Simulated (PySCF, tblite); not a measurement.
# C₄H₉AlCl₂: geometry, infrared bands and NMR shifts

Aim: predict the infrared bands and NMR shifts of C₄H₉AlCl₂ (`C[C](C)(C)[Al]([Cl])[Cl]`).

The runs use tblite 0.8.0 and PySCF 2.14.0, with density-fitted response routines of our own; the level of theory stands in each step. All values are computed, except where a source is named. Atoms count from 0, in the outputs and in this text.

## (1) The molecule as given

16 atoms, charge 0, multiplicity 1; geometry from: force field or distance geometry start.

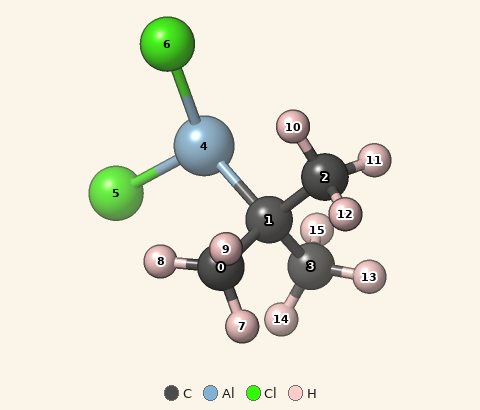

The starting geometry (carbon dark grey, aluminium light blue, chlorine green, hydrogen pink), atoms numbered; sticks join atoms by distance.

## (2) Optimising the geometry with GFN2-xTB

The job: settings as JSON, then the geometry in Å.

```
{"job": {"kind": "relax", "xc": "GFN2-xTB", "basis": "xTB"}, "charge": 0, "multiplicity": 1}
C     -0.012600    -0.749400    -1.258600
C     -0.094400     0.001900     0.031200
C     -0.726800     1.336400    -0.277800
C     -0.897000    -0.717600     1.074400
Al     1.742500     0.260400     0.821000
Cl     2.909900    -1.547900     1.359500
Cl     2.917000     1.887900    -0.157400
H     -0.831300    -1.499100    -1.233800
H      0.991100    -1.222000    -1.319100
H     -0.162600    -0.093700    -2.125700
H      0.103200     1.973200    -0.658500
H     -1.165300     1.745500     0.644800
H     -1.541300     1.218300    -1.034600
H     -1.921300    -0.319500     1.071900
H     -0.867900    -1.816700     0.969100
H     -0.450700    -0.448700     2.082000
```

Started as:

```console
$ OMP_NUM_THREADS=1 python probes_run.py task.json out
```

One launch serves the whole session: the jobs run in the order shown.

The log of the run:

```text
step      E/eV     max force
  0    -636.94870    2.921
  1    -637.28090    2.333
  2    -637.64818    1.354
  3    -637.72507    0.914
  4    -637.80871    0.763
  5    -637.84310    0.630
  6    -637.89597    0.503
  7    -637.91167    0.362
  8    -637.91984    0.187
  9    -637.92469    0.212
 10    -637.93247    0.303
 11    -637.94056    0.356
 12    -637.95007    0.258
 13    -637.96095    0.300
 14    -637.97546    0.345
 15    -637.99451    0.491
 16    -638.01884    0.544
 17    -638.04382    0.345
 18    -638.05980    0.270
 19    -638.06989    0.246
 20    -638.08255    0.374
 21    -638.09582    0.372
 22    -638.10720    0.249
 23    -638.11535    0.225
 24    -638.12194    0.346
 25    -638.13225    0.364
 26    -638.14722    0.277
 27    -638.16760    0.331
 28    -638.17944    0.314
 29    -638.19001    0.266
 30    -638.19612    0.321
 31    -638.20070    0.177
 32    -638.20295    0.136
 33    -638.20547    0.126
 34    -638.20676    0.125
 35    -638.20826    0.090
 36    -638.20938    0.060
 37    -638.21024    0.058
 38    -638.21082    0.051
 39    -638.21132    0.048
 40    -638.21182    0.055
 41    -638.21229    0.047
 42    -638.21260    0.040
 43    -638.21279    0.034
 44    -638.21295    0.033
 45    -638.21308    0.030
 46    -638.21316    0.015
 47    -638.21319    0.014
 48    -638.21323    0.018
 49    -638.21331    0.034
 50    -638.21346    0.050
 51    -638.21369    0.053
 52    -638.21391    0.032
 53    -638.21405    0.031
 54    -638.21416    0.028
 55    -638.21432    0.045
 56    -638.21453    0.053
 57    -638.21470    0.036
 58    -638.21478    0.018
 59    -638.21481    0.015
 60    -638.21484    0.014
 61    -638.21489    0.016
 62    -638.21493    0.015
 63    -638.21496    0.014
 64    -638.21498    0.010
```

Step by step: (not every step is listed)

```
step  energy from step 0 (eV)  largest force (eV/Å)
   0                   0.0000                2.9207
   1                  -0.3322                2.3334
   2                  -0.6995                1.3536
   3                  -0.7764                0.9143
   4                  -0.8600                0.7630
   5                  -0.8944                0.6298
   6                  -0.9473                0.5035
   7                  -0.9630                0.3617
   8                  -0.9711                0.1872
  13                  -1.0122                0.2998
  18                  -1.1111                0.2700
  23                  -1.1667                0.2254
  28                  -1.2307                0.3142
  33                  -1.2568                0.1256
  38                  -1.2621                0.0507
  43                  -1.2641                0.0341
  48                  -1.2645                0.0177
  53                  -1.2654                0.0314
  58                  -1.2661                0.0178
  59                  -1.2661                0.0150
  60                  -1.2661                0.0139
  61                  -1.2662                0.0161
  62                  -1.2662                0.0153
  63                  -1.2663                0.0139
  64                  -1.2663                0.0099
```

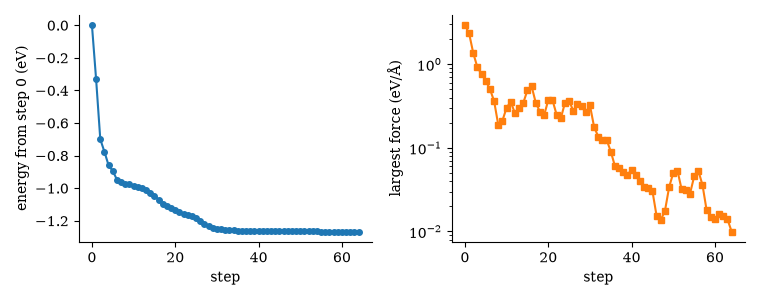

Energy and largest force along the relaxation.

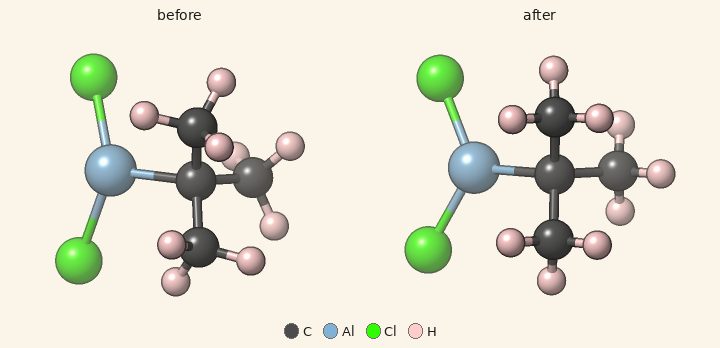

Before and after, at one scale.

Close pairs (by a distance rule), those that changed most:

```
   bond  before (Å)  after (Å)  change (Å)
Al4–Cl6       2.233      2.036      -0.196
Al4–Cl5       2.219      2.037      -0.182
 C3–H15       1.134      1.090      -0.045
  C0–C1       1.495      1.537      +0.042
  C1–C3       1.500      1.534      +0.034
 C1–Al4       2.016      2.046      +0.030
 C2–H12       1.118      1.091      -0.027
  C1–C2       1.509      1.533      +0.024
```

The next job starts from the end point, and lists it.

## (3) Vibrational analysis with GFN2-xTB

The job: settings as JSON, then the geometry in Å.

```
{"job": {"kind": "ir", "xc": "GFN2-xTB", "basis": "xTB"}, "charge": 0, "multiplicity": 1}
C     -0.129815    -0.776178    -1.332488
C     -0.046999     0.000183    -0.008715
C     -0.697457     1.374791    -0.202062
C     -0.804208    -0.792017     1.064196
Al     1.902726     0.240514     0.562075
Cl     2.865807    -1.240647     1.575034
Cl     2.929828     1.930651     0.077161
H     -1.171323    -0.912063    -1.628645
H      0.325319    -1.760805    -1.229968
H      0.384654    -0.241190    -2.130169
H     -0.147196     1.960263    -0.938424
H     -0.710425     1.933892     0.733312
H     -1.725461     1.267143    -0.550915
H     -1.832126    -0.978389     0.749048
H     -0.322363    -1.753052     1.243360
H     -0.828560    -0.244152     2.005791
```

The log of the run:

```text
mode    cm-1     km/mol
  1       8.1      0.01
  2      80.7      1.12
  3      87.1      0.37
  4     112.3      7.68
  5     198.9     11.99
  6     213.1      0.49
  7     227.9     12.89
  8     249.4      1.04
  9     271.4      0.80
 10     275.9      1.93
 11     370.2      2.32
 12     372.9      4.77
 13     460.0     24.99
 14     584.8     65.83
 15     607.8    138.89
 16     847.9     12.78
 17     953.1      0.04
 18     956.8      1.75
 19     961.9      0.45
 20    1018.4      1.84
 21    1019.2      4.02
 22    1188.8     43.95
 23    1200.1      2.70
 24    1210.1      2.48
 25    1398.7      4.28
 26    1399.7      4.08
 27    1420.8      0.84
 28    1483.4      0.68
 29    1486.0      0.17
 30    1486.3      0.23
 31    1495.9      5.94
 32    1501.0      5.50
 33    1503.4      5.26
 34    2979.1      3.14
 35    2981.3      9.76
 36    2987.8    162.06
 37    2995.6      0.03
 38    3000.7     31.34
 39    3001.1     23.62
 40    3006.0     23.60
 41    3006.8     64.23
 42    3007.8     10.72
```

Which atoms move in the most intense modes:

```
cm⁻¹  km/mol                                  atoms
 460    25.0  Al4 17 %, C1 17 %, Cl5 16 %, Cl6 16 %
 585    65.8                      Al4 41 %, C1 16 %
 608   138.9           Al4 68 %, Cl6 16 %, Cl5 16 %
1189    44.0                                C1 37 %
2988   162.1            H12 53 %, H13 22 %, H7 14 %
3001    31.3  H11 31 %, H14 25 %, H10 18 %, H8 12 %
3001    23.6             H9 35 %, H15 26 %, H8 15 %
3007    64.2           H10 37 %, H14 24 %, H11 11 %
```

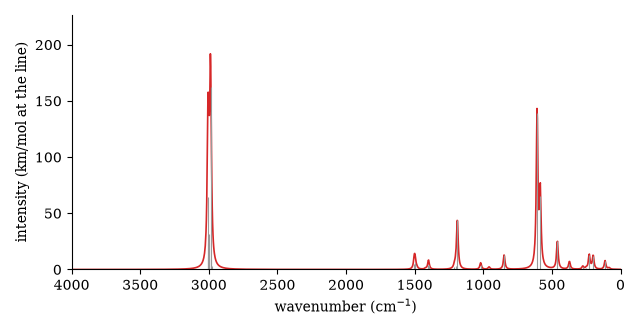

The infrared spectrum from these modes, unscaled. Lines are broadened to a width of 14 cm⁻¹ (Lorentzian).

## (4) NMR shieldings: PBE0/pcSseg-1

Same as in step 3 but for these lines:

```diff
@@ -1,2 +1,2 @@
-{"job": {"kind": "ir", "xc": "GFN2-xTB", "basis": "xTB"}, "charge": 0, "multiplicity": 1}
+{"job": {"kind": "nmr", "xc": "PBE0", "basis": "pcSseg-1"}, "charge": 0, "multiplicity": 1}
 C     -0.129815    -0.776178    -1.332488
```

Level: GIAO PBE0/pcSseg-1 NMR shielding, non-relativistic, gas phase.

The log of the run:

```text
coarse grid: 14800 points
cycle   1  E = -1320.0274023651  dE =  4.993e-01  |g| = 5.025e-01  |ddm| = 3.472e+00
cycle   2  E = -1320.0081958670  dE =  1.921e-02  |g| = 5.940e-01  |ddm| = 1.114e+00
cycle   3  E = -1320.0987079567  dE = -9.051e-02  |g| = 5.771e-02  |ddm| = 6.191e-01
cycle   4  E = -1320.0993484176  dE = -6.405e-04  |g| = 2.940e-02  |ddm| = 8.681e-02
cycle   5  E = -1320.0995445735  dE = -1.962e-04  |g| = 5.741e-03  |ddm| = 3.110e-02
cycle   6  E = -1320.0995527379  dE = -8.164e-06  |g| = 1.513e-03  |ddm| = 8.594e-03
final grid: 128568 points
cycle   7  E = -1320.1397850786  dE = -4.362e-05  |g| = 8.956e-03  |ddm| = 2.830e-02
cycle   8  E = -1320.1397754995  dE =  9.579e-06  |g| = 1.054e-02  |ddm| = 1.709e-02
cycle   9  E = -1320.1398041311  dE = -2.863e-05  |g| = 1.134e-03  |ddm| = 1.011e-02
cycle  10  E = -1320.1398043899  dE = -2.588e-07  |g| = 3.308e-04  |ddm| = 1.325e-03
cycle  11  E = -1320.1398044161  dE = -2.618e-08  |g| = 4.255e-05  |ddm| = 3.044e-04
cycle  12  E = -1320.1398044165  dE = -3.961e-10  |g| = 1.195e-05  |ddm| = 7.370e-05
converged SCF energy = -1320.1398044165

GIAO shielding tensors (ppm)
atom      isotropic    diamagn.    paramagn.     s11        s22        s33       span
  0 C      157.312     247.822     -90.510    139.932    145.814    186.191     46.260
  1 C      153.612     246.175     -92.563    145.084    147.134    168.616     23.532
  2 C      155.599     247.913     -92.314    140.150    143.892    182.754     42.604
  3 C      155.904     247.940     -92.036    140.015    144.095    183.603     43.588
  4 Al     373.169     796.687    -423.518    339.021    360.940    419.547     80.525
  5 Cl     915.424    1149.324    -233.900    770.731    945.828   1029.711    258.980
  6 Cl     914.148    1149.299    -235.151    767.821    946.519   1028.102    260.281
  7 H       30.998      30.924       0.074     27.781     28.244     36.968      9.186
  8 H       30.419      30.980      -0.561     25.839     29.045     36.372     10.534
  9 H       30.477      30.951      -0.474     25.988     28.826     36.616     10.628
 10 H       30.157      31.215      -1.058     25.492     29.514     35.464      9.973
 11 H       30.526      31.113      -0.587     26.606     28.377     36.595      9.989
 12 H       30.918      31.015      -0.097     27.472     28.388     36.893      9.421
 13 H       30.929      31.007      -0.077     27.535     28.358     36.895      9.360
 14 H       30.136      31.205      -1.069     25.369     29.630     35.409     10.040
 15 H       30.567      31.088      -0.520     26.645     28.283     36.773     10.128
```

Wall time 32 s (1 thread of Arm Neoverse V1, shared host); peak memory 0.84 GiB.

Shifts follow as δ = σ(reference) − σ, with reference shieldings (ppm) from runs at the same level and on the same kind of geometry: ¹H TMS 31.72, ¹³C TMS 186.9, ²⁷Al AlH4- 490.0, ³⁵Cl HCl 950. The references are single molecules in the gas phase. Shifts against hydride references such as AlH4− lie on their own scale. Atoms listed in one row are averaged.

```
                          atoms                                environment  σ (ppm)  δ (ppm)
                             C1  fully substituted sp3 carbon bonded to Al    153.6     33.3
                     C0, C2, C3                              methyl carbon    156.3     30.7
H7, H8, H9, H10, H11 and 4 more                hydrogen on a methyl carbon    30.57     1.15
                            Al4                aluminium bonded to C, 2 Cl    373.2    116.8
                       Cl5, Cl6                      chlorine bonded to Al      915       35
```

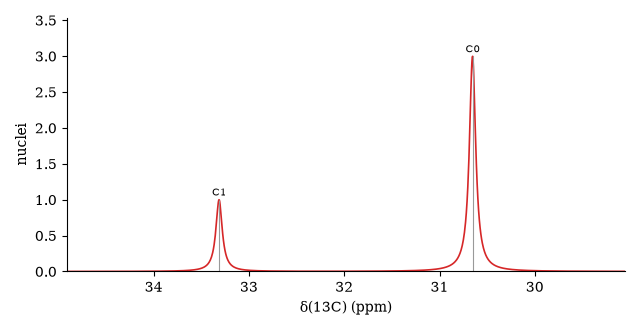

¹³C lines at the computed shifts, without couplings. Lines are broadened to a width of 0.08 ppm (Lorentzian).

Charges from the same density, by scheme (e):

```
     atoms  Mulliken    IAO  Hirshfeld  ESP fit
C0, C2, C3     -0.18  -0.41      -0.13    -0.43
        C1     -0.78  -0.25      -0.09     0.49
       Al4      0.95   0.92       0.50     0.59
  Cl5, Cl6     -0.33  -0.33      -0.18    -0.27
```

ESP fit charges:

C0 -0.38; C1 0.49; C2 -0.45; C3 -0.45; Al4 0.59; Cl5 -0.28; Cl6 -0.27; H7 0.09; H8 0.07; H9 0.07; H10 0.07; H11 0.09; H12 0.10; H13 0.11; H14 0.07; H15 0.10

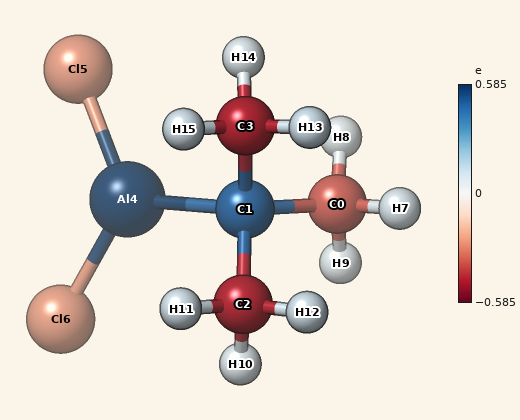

ESP fit charges, as colours on the atoms.

Mayer bond orders: C0–C1 1.01, C1–C2 1.00, C1–C3 1.00, C1–Al4 0.83, Al4–Cl5 1.03, Al4–Cl6 1.04.

## (5) Results

| quantity | value |
| --- | --- |
| strongest single infrared mode (GFN2-xTB) | 2988 cm⁻¹, 162 km/mol |
| zero-point energy (GFN2-xTB) | 76.7 kcal/mol |
| ¹³C shifts against TMS (PBE0/pcSseg-1, means over atoms taken as alike) | 33.3, 30.7 ppm |
| ¹H shifts against TMS (PBE0/pcSseg-1, means over atoms taken as alike) | 1.15 ppm |
| ²⁷Al shifts against AlH4- (PBE0/pcSseg-1) | 116.8 ppm |
| ³⁵Cl shifts against HCl (PBE0/pcSseg-1, means over atoms taken as alike) | 35 ppm |

**Reading.** The optimisation took 64 steps and gained 1.266 eV; among the close pairs (by a distance rule), Al4–Cl6 changed most, from 2.233 to 2.036 Å. No mode is imaginary among the 42: a minimum at this level. The strongest single mode, at 2988 cm⁻¹, moves mainly H12. GFN2-xTB is a fitted tight-binding method: band positions and strengths are rough. Its intensities can rank the bands wrongly. At PBE0/pcSseg-1: The widest tensor belongs to Cl5, Cl6: span 260 ppm, with a paramagnetic part of -235 ppm.
